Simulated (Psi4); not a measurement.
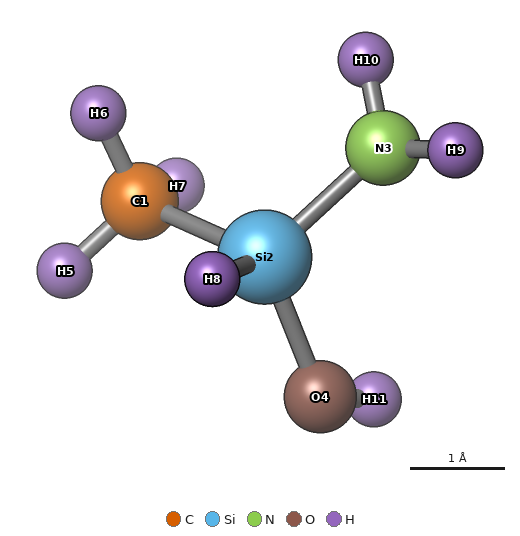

*The input geometry (ball-and-stick view, seen at a tilt; atoms are numbered from 1 in the order of the input).*

# CH7NOSi: energy and gradient calculation

System: CH7NOSi, SMILES C[SiH](N)O.
Method: HF/def2-TZVP, RHF (Psi4 1.11).

The geometry comes from this level: PBE0-D4/def2-TZVP.

Output:
```
Psi4 1.11 release

gradient() will perform analytic gradient computation.

   => Loading Basis Set <=

    Name: DEF2-TZVP
    Role: ORBITAL
    Keyword: BASIS

         ---------------------------------------------------------
                                   SCF
                              RHF Reference
                        1 Threads,   1525 MiB Core
         ---------------------------------------------------------

  ==> Geometry <==

    Molecular point group: c1
    Full point group: C1

    Geometry (in Angstrom), charge = 0, multiplicity = 1:

       Center              X                  Y                   Z               Mass
    ------------   -----------------  -----------------  -----------------  -----------------
         C           -1.189602753651     1.259112737707     0.370869950804    12.000000000000
         SI          -0.068502753651    -0.223087262293     0.261069950804    27.976926534650
         N            1.541497246349     0.369612737707     0.301469950804    14.003074004430
         O           -0.300702753651    -1.117587262293    -1.105030049196    15.994914619570
         H           -2.233102753651     0.951612737707     0.271369950804     1.007825032230
         H           -1.082102753651     1.766012737707     1.333969950804     1.007825032230
         H           -0.973902753651     1.982512737707    -0.420130049196     1.007825032230
         H           -0.389002753651    -1.199887262293     1.334769950804     1.007825032230
         H            2.329597246349    -0.249387262293     0.398769950804     1.007825032230
         H            1.740597246349     1.278812737707     0.684069950804     1.007825032230
         H            0.028197246349    -0.727487262293    -1.917030049196     1.007825032230

  Running in c1 symmetry.

  Rotational constants: A =      0.21245  B =      0.19405  C =      0.11852 [cm^-1]
  Rotational constants: A =   6369.06409  B =   5817.32761  C =   3553.13279 [MHz]
  Nuclear repulsion =  182.960591866162900

  Charge       = 0
  Multiplicity = 1
  Electrons    = 42
  Nalpha       = 21
  Nbeta        = 21

  ==> Algorithm <==

  SCF Algorithm Type is DF.
  DIIS enabled.
  MOM disabled.
  Fractional occupation disabled.
  Guess Type is SAD.
  Energy threshold   = 1.00e-08
  Density threshold  = 1.00e-08
  Integral threshold = 1.00e-12

  ==> Primary Basis <==

  Basis Set: DEF2-TZVP
    Blend: DEF2-TZVP
    Number of shells: 74
    Number of basis functions: 172
    Number of Cartesian functions: 192
    Spherical Harmonics?: true
    Max angular momentum: 3

   => Loading Basis Set <=

    Name: (DEF2-TZVP AUX)
    Role: JKFIT
    Keyword: DF_BASIS_SCF

  ==> Integral Setup <==

  DFHelper Memory: AOs need 0.113 GiB; user supplied 1.118 GiB.
  SCF_SUBTYPE=INCORE selected. In-core MEM_DF algorithm will be used.
  Using in-core AOs.

  ==> MemDFJK: Density-Fitted J/K Matrices <==

    J tasked:                   Yes
    K tasked:                   Yes
    wK tasked:                   No
    Memory [MiB]:              1144
    Algorithm:                 Core
    Schwarz Cutoff:           1E-12
    Mask sparsity (%):       1.4941
    Fitting Condition:        1E-10

   => Auxiliary Basis Set <=

  Basis Set: (DEF2-TZVP AUX)
    Blend: DEF2-UNIVERSAL-JKFIT
    Number of shells: 155
    Number of basis functions: 483
    Number of Cartesian functions: 570
    Spherical Harmonics?: true
    Max angular momentum: 4

  Minimum eigenvalue in the overlap matrix is 9.1572603893E-04.
  Reciprocal condition number of the overlap matrix is 1.2691496987E-04.
    Using symmetric orthogonalization.

  ==> Pre-Iterations <==

  SCF Guess: Superposition of Atomic Densities via on-the-fly atomic UHF (no occupation information).

   -------------------------
    Irrep   Nso     Nmo
   -------------------------
     A        172     172
   -------------------------
    Total     172     172
   -------------------------

  ==> Iterations <==

                           Total Energy        Delta E     RMS |[F,P]|

   @DF-RHF iter SAD:  -459.41402407049770   -4.59414e+02   0.00000e+00
   @DF-RHF iter   1:  -460.14874141046499   -7.34717e-01   4.07631e-03 ADIIS/DIIS
   @DF-RHF iter   2:  -460.31476159938921   -1.66020e-01   2.24352e-03 ADIIS/DIIS
   @DF-RHF iter   3:  -460.36953264344368   -5.47710e-02   2.97633e-04 ADIIS/DIIS
   @DF-RHF iter   4:  -460.37146973259343   -1.93709e-03   1.07648e-04 ADIIS/DIIS
   @DF-RHF iter   5:  -460.37169253322600   -2.22801e-04   2.37078e-05 DIIS
   @DF-RHF iter   6:  -460.37170519878794   -1.26656e-05   7.20534e-06 DIIS
   @DF-RHF iter   7:  -460.37170630668027   -1.10789e-06   1.84877e-06 DIIS
   @DF-RHF iter   8:  -460.37170639960681   -9.29265e-08   4.90412e-07 DIIS
   @DF-RHF iter   9:  -460.37170640842805   -8.82125e-09   1.18991e-07 DIIS
   @DF-RHF iter  10:  -460.37170640901866   -5.90603e-10   3.10254e-08 DIIS
   @DF-RHF iter  11:  -460.37170640906606   -4.74074e-11   8.45855e-09 DIIS
  Energy and wave function converged.

  ==> Post-Iterations <==

    Orbital Energies [Eh]
    ---------------------

    Doubly Occupied:

       1A    -68.776358     2A    -20.541918     3A    -15.530740
       4A    -11.198969     5A     -6.120929     6A     -4.228468
       7A     -4.228143     8A     -4.227858     9A     -1.328221
      10A     -1.133254    11A     -0.942250    12A     -0.731306
      13A     -0.658407    14A     -0.643123    15A     -0.570260
      16A     -0.559595    17A     -0.533078    18A     -0.526237
      19A     -0.498602    20A     -0.440862    21A     -0.404276

    Virtual:

      22A      0.126192    23A      0.148354    24A      0.157326
      25A      0.191681    26A      0.204981    27A      0.212560
      28A      0.234560    29A      0.244530    30A      0.249596
      31A      0.268327    32A      0.328564    33A      0.340357
      34A      0.356651    35A      0.379349    36A      0.394186
      37A      0.409667    38A      0.446519    39A      0.465646
      40A      0.485182    41A      0.515548    42A      0.543712
      43A      0.567661    44A      0.587995    45A      0.621213
      46A      0.642985    47A      0.651401    48A      0.667601
      49A      0.687155    50A      0.693615    51A      0.708771
      52A      0.737350    53A      0.750537    54A      0.765064
      55A      0.807618    56A      0.843266    57A      0.859035
      58A      0.906936    59A      0.966468    60A      0.993212
      61A      1.019651    62A      1.082932    63A      1.156611
      64A      1.196658    65A      1.213276    66A      1.257789
      67A      1.267406    68A      1.283195    69A      1.307825
      70A      1.331934    71A      1.387770    72A      1.410370
      73A      1.446394    74A      1.486107    75A      1.533897
      76A      1.556343    77A      1.584792    78A      1.657511
      79A      1.697527    80A      1.715134    81A      1.740351
      82A      1.762993    83A      1.803398    84A      1.820844
      85A      1.856799    86A      1.872271    87A      1.894353
      88A      1.913183    89A      1.930791    90A      1.979260
      91A      1.991443    92A      2.054369    93A      2.151212
      94A      2.166007    95A      2.187784    96A      2.210949
      97A      2.253332    98A      2.269829    99A      2.303986
     100A      2.355860   101A      2.363405   102A      2.381389
     103A      2.408701   104A      2.494448   105A      2.553696
     106A      2.615217   107A      2.632634   108A      2.663926
     109A      2.683029   110A      2.712165   111A      2.759556
     112A      2.767518   113A      2.787360   114A      2.810452
     115A      2.843544   116A      2.897363   117A      2.902252
     118A      2.937132   119A      2.974368   120A      3.114374
     121A      3.117142   122A      3.190800   123A      3.249017
     124A      3.258472   125A      3.339496   126A      3.455372
     127A      3.481202   128A      3.522889   129A      3.620292
     130A      3.643835   131A      3.671169   132A      3.722381
     133A      3.746317   134A      3.828857   135A      3.922691
     136A      3.942736   137A      3.981110   138A      4.255169
     139A      4.510567   140A      4.564598   141A      4.622515
     142A      4.633454   143A      4.700774   144A      4.745131
     145A      4.761951   146A      4.864276   147A      5.135998
     148A      5.212886   149A      5.280016   150A      5.486045
     151A      5.493990   152A      5.620729   153A      5.641796
     154A      5.697185   155A      5.726636   156A      5.744518
     157A      5.907794   158A      5.953764   159A      6.129836
     160A      6.725051   161A      6.911756   162A      6.950088
     163A      7.071239   164A      7.120666   165A      7.203395
     166A      7.274285   167A      7.534013   168A      7.565051
     169A     12.492646   170A     23.320283   171A     33.075999
     172A     45.083685

    Final Occupation by Irrep:
              A
    DOCC [    21 ]
    NA   [    21 ]
    NB   [    21 ]

  @DF-RHF Final Energy:  -460.37170640906606

   => Energetics <=

    Nuclear Repulsion Energy =            182.9605918661629005
    One-Electron Energy =                -999.0188853804968403
    Two-Electron Energy =                 355.6865871052679040
    Total Energy =                       -460.3717064090660642

Computation Completed

Properties will be evaluated at   0.000000,   0.000000,   0.000000 [a0]

Properties computed using the SCF density matrix

 Multipole Moments:

 ------------------------------------------------------------------------------------
     Multipole            Electronic (a.u.)      Nuclear  (a.u.)        Total (a.u.)
 ------------------------------------------------------------------------------------

 L = 1.  Multiply by 2.5417464519 to convert [e a0] to [Debye]
 Dipole X            :          1.0692013           -0.5508847            0.5183165
 Dipole Y            :         -2.8397987            3.5531292            0.7133304
 Dipole Z            :         -1.5554203            1.5798827            0.0244624
 Magnitude           :                                                    0.8820945

 ------------------------------------------------------------------------------------

	total time  =          4 seconds =       0.07 minutes

         ------------------------------------------------------------
                                   SCF GRAD
         ------------------------------------------------------------

  ==> Geometry <==

    Molecular point group: c1
    Full point group: C1

    Geometry (in Angstrom), charge = 0, multiplicity = 1:

       Center              X                  Y                   Z               Mass
    ------------   -----------------  -----------------  -----------------  -----------------
         C           -1.189602753651     1.259112737707     0.370869950804    12.000000000000
         SI          -0.068502753651    -0.223087262293     0.261069950804    27.976926534650
         N            1.541497246349     0.369612737707     0.301469950804    14.003074004430
         O           -0.300702753651    -1.117587262293    -1.105030049196    15.994914619570
         H           -2.233102753651     0.951612737707     0.271369950804     1.007825032230
         H           -1.082102753651     1.766012737707     1.333969950804     1.007825032230
         H           -0.973902753651     1.982512737707    -0.420130049196     1.007825032230
         H           -0.389002753651    -1.199887262293     1.334769950804     1.007825032230
         H            2.329597246349    -0.249387262293     0.398769950804     1.007825032230
         H            1.740597246349     1.278812737707     0.684069950804     1.007825032230
         H            0.028197246349    -0.727487262293    -1.917030049196     1.007825032230

  Nuclear repulsion =  182.960591866162900

  ==> Basis Set <==

  Basis Set: DEF2-TZVP
    Blend: DEF2-TZVP
    Number of shells: 74
    Number of basis functions: 172
    Number of Cartesian functions: 192
    Spherical Harmonics?: true
    Max angular momentum: 3

  ==> DFJKGrad: Density-Fitted SCF Gradients <==

    Gradient:                    1
    J tasked:                  Yes
    K tasked:                  Yes
    wK tasked:                  No
    Integrals threads:           1
    Memory [MiB]:             1144
    Schwarz Cutoff:          1E-12
    Fitting Condition:       1E-10

   => Auxiliary Basis Set <=

  Basis Set: (DEF2-TZVP AUX)
    Blend: DEF2-UNIVERSAL-JKFIT
    Number of shells: 155
    Number of basis functions: 483
    Number of Cartesian functions: 570
    Spherical Harmonics?: true
    Max angular momentum: 4

  -Total Gradient:
     Atom            X                  Y                   Z
    ------   -----------------  -----------------  -----------------
       1        0.005154967327    -0.004497698854     0.000191394386
       2       -0.001621899758     0.009706005785     0.004060015971
       3       -0.007632685144    -0.001030817302    -0.005647446383
       4       -0.008937773308    -0.016060307391     0.008684692611
       5       -0.004421168871    -0.001927490432    -0.000490897244
       6        0.000439014472     0.002159159650     0.004486824899
       7        0.001230215198     0.002918520528    -0.003656632555
       8       -0.001450470281    -0.003553914387     0.002119494938
       9        0.008615936417    -0.007595073283     0.001330811862
      10        0.001683753262     0.010758048184     0.004284787887
      11        0.006940110689     0.009123567502    -0.015363046372

	total time  =          2 seconds =       0.03 minutes

    Psi4 run time: 0:00:06.29
```

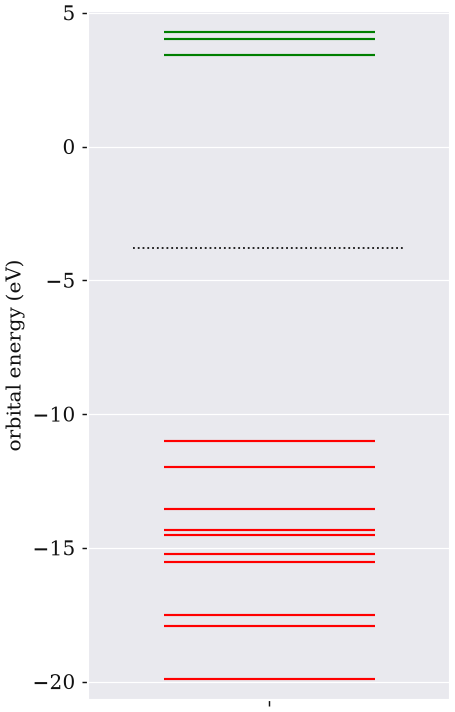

*Orbital energies near the frontier; the dotted line parts filled from empty levels, and levels within 0.02 eV of each other stand side by side.*

Highest filled −11.00 eV, lowest empty 3.43 eV, 14.43 eV apart.

This output came from the following input.

Input (input.inp):
```
memory 1600 MB

molecule geom {
  0 1
  C     -1.129400     0.882100     0.235100
  Si    -0.008300    -0.600100     0.125300
  N      1.601700    -0.007400     0.165700
  O     -0.240500    -1.494600    -1.240800
  H     -2.172900     0.574600     0.135600
  H     -1.021900     1.389000     1.198200
  H     -0.913700     1.605500    -0.555900
  H     -0.328800    -1.576900     1.199000
  H      2.389800    -0.626400     0.263000
  H      1.800800     0.901800     0.548300
  H      0.088400    -1.104500    -2.052800
  symmetry c1
}

set basis def2-TZVP
set scf_type df
set guess sad

E = gradient('hf')
```

Launched with:
```bash
psi4 input.inp input.out -n 1
```

Key numbers:

| quantity | value |
| --- | --- |
| outcome | converged |
| total energy | −460.371706 hartree |
| basis functions | 172 |
| largest force | 1.045 eV/Å |
| HOMO | −11.00 eV |
| LUMO | 3.43 eV |
| dipole moment | 2.24 D |
| hardware | 1 thread of AMD EPYC (Zen 2), 16 GiB of memory available, shared host |
| wall time | 7.5 s |
| peak memory | 0.34 GiB |
